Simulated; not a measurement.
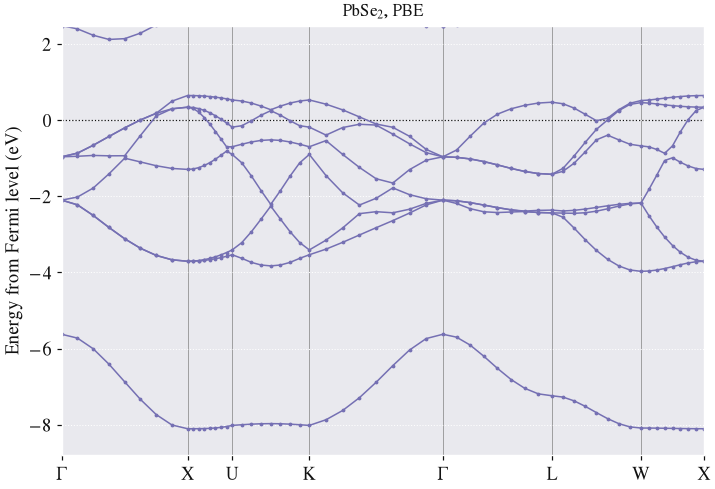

Simulated data, not a measurement (program: the program).

Band structure. Energies are counted from the Fermi level. The path runs straight from each named point to the next.

What lattice type does the k path imply?

Answer. A face-centred cubic lattice: the path Γ–X–U–K–Γ–L–W–X runs through the special points of its Brillouin zone.

Input of the run:

```
crystal:
  lattice:
    - [0.0, 3.5618365266, 3.5618365266]
    - [3.5618365266, 0.0, 3.5618365266]
    - [3.5618365266, 3.5618365266, 0.0]
  atoms:
    - { symbol: Pb, position: [0.0, 0.0, 0.0] }
    - { symbol: Se, position: [0.25, 0.25, 0.25] }
    - { symbol: Se, position: [0.75, 0.75, 0.75] }
kpoints:
  mp_grid: { grid: [9, 9, 9] }
  band_path:
    path:
      - [0.0, 0.0, 0.0]
      - [0.5, 0.0, 0.5]
      - [0.625, 0.25, 0.625]
      - [0.375, 0.375, 0.75]
      - [0.0, 0.0, 0.0]
      - [0.5, 0.5, 0.5]
      - [0.5, 0.25, 0.75]
      - [0.5, 0.0, 0.5]
    npoints: 8
scf:
  occupations: { method: fermi_dirac, width: 0.03 }
hamiltonian:
  xc: pbe
  pseudopotentials: { kind: all_electron, datasets: crystal }
output:
  forces: true
  stress: true
  eigenvalues: true
  efg: { contact_densities: true }
```

Does this material conduct, going by its bands?

Answer. A metal: 3 bands cross the Fermi level along this path.

On which lines of the path do bands cross the Fermi level?

Answer. Bands cross the Fermi level on every line of the path.

Which levels at L lie nearest to the Fermi level?

Answer. At L the nearest levels lie 1.42 eV below and 0.47 eV above the Fermi level.

Spin-orbit coupling is left out, which matters for Pb.

Timing: the run behind this (3 atoms in its input) needed 15 s of wall time on one thread (processor not recorded). The program was a development build.
